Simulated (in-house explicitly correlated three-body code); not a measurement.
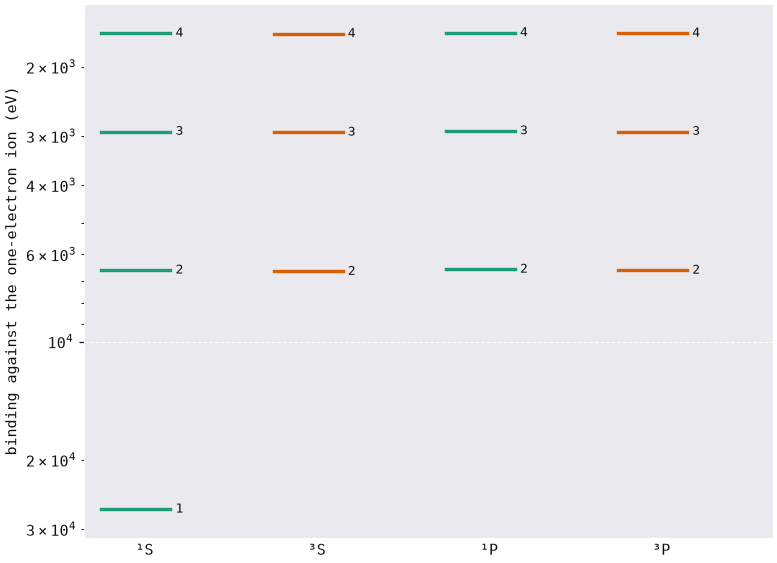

Two electrons around a point charge Z = 44.921. Computed variationally in 260 exponentially correlated functions with an in-house code, non-relativistic, converged to about 10⁻⁸ of the energy. The plot shows the bound S and P states that converged, by term and principal number n, on a logarithmic scale of binding.

### Describe the level scheme.

The ground state is bound by 26.70 keV. The n = 2 states drawn run, from the deepest, 2 ³S (6635 eV), 2 ³P (6590 eV), 2 ¹S (6583 eV), 2 ¹P (6550 eV). Exchange puts 2 ³S below 2 ¹S by 51.8 eV and 2 ³P below 2 ¹P by 39.5 eV. Quantum defects n − (Z − 1)/√(2 E(binding)): 2 ³S 0.011, 2 ³P 0.004, 2 ¹S 0.003, 2 ¹P −0.002.

Run time: the run behind this needed 20 s on one thread of AMD EPYC 9R14 (Zen 4). The host was shared, so the time is rough.
